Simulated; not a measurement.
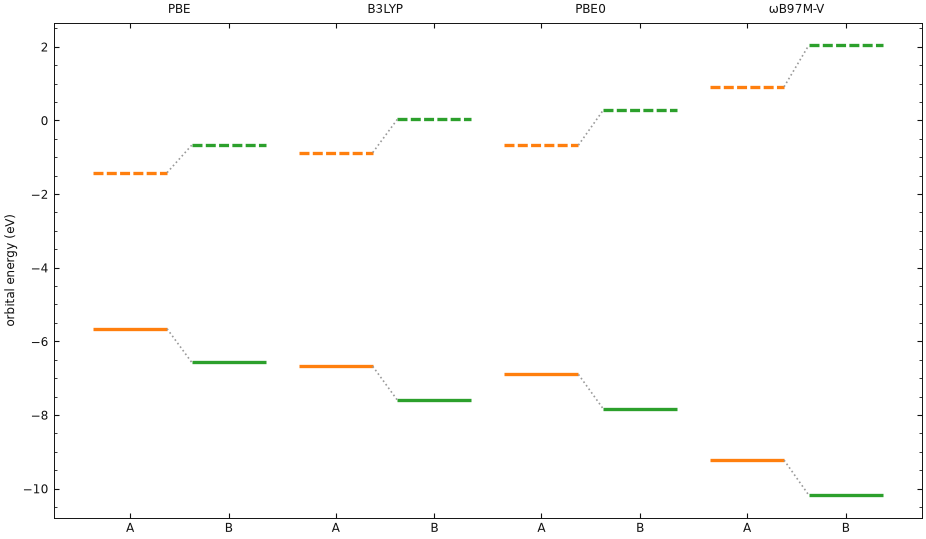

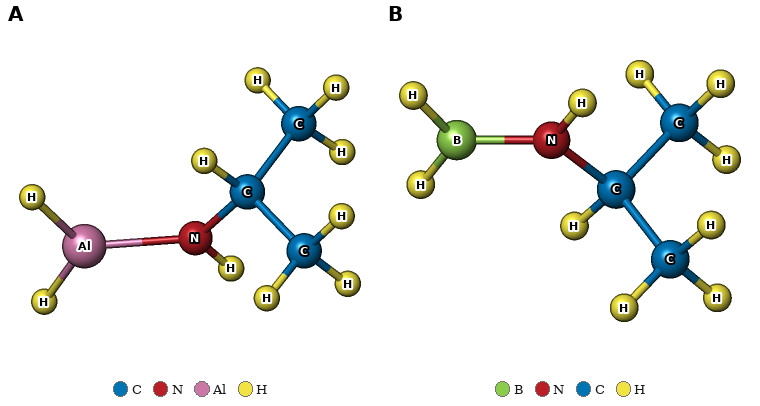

One change: A, C₃H₁₀AlN (SMILES CC(C)[NH][AlH2]), becomes B, C₃H₁₀BN (SMILES BNC(C)C). AlH₂ on N is replaced by BH₂. HOMO (solid) and LUMO (dashed) computed in def2-TZVPP at PBE0-D4/def2-TZVP geometries, both minima by their frequencies, gas phase. Empty levels above zero depend strongly on the basis.

Question: What does the change do to HOMO and LUMO?

Answer: PBE: the HOMO falls by 0.91 eV, the LUMO rises by 0.75 eV, and the separation goes from 4.24 to 5.90 eV. B3LYP: the HOMO falls by 0.92 eV, the LUMO rises by 0.91 eV, and the separation goes from 5.80 to 7.63 eV. PBE0: the HOMO falls by 0.93 eV, the LUMO rises by 0.95 eV, and the separation goes from 6.23 to 8.10 eV. ωB97M-V: the HOMO falls by 0.95 eV, the LUMO rises by 1.13 eV, and the separation goes from 10.14 to 12.21 eV.

Question: Do the functionals agree on the effect?

Answer: They agree on the direction for both levels; the HOMO shift lies between −0.95 and −0.91 eV and the LUMO shift between 0.75 and 1.13 eV, while the separations themselves differ by up to 6.3 eV between functionals.

Note: one conformer of each flexible molecule.
